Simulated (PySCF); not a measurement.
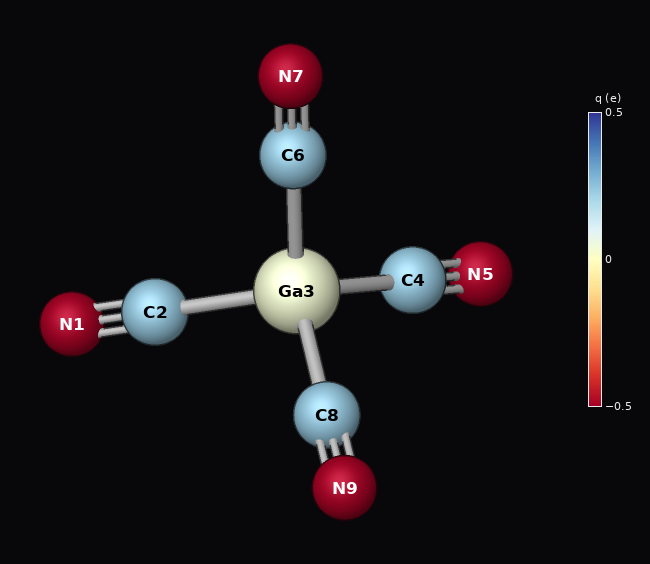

Atoms are coloured by their ESP-fitted charges. The species has charge −1 and is a spin singlet. The geometry was computed by an optimisation with GFN2-xTB. No frequency run is at hand to confirm it as a minimum. Properties computed with PBE0/pcSseg-1, gas phase (PySCF 2.14.0).

List the ESP-fitted charges.

```
atom  value (e)
  N1      −0.49
  C2       0.23
 Ga3       0.04
  C4       0.23
  N5      −0.49
  C6       0.23
  N7      −0.49
  C8       0.23
  N9      −0.49
```

The geometry is semi-empirical. Around Ga such bond lengths and angles can be off by a tenth of an ångström or more and by several degrees, and values that hang on the shape move with them.

Timing: the PBE0/pcSseg-1 NMR shielding run behind this (9 atoms in its input) took 23 s on one thread (processor not recorded).
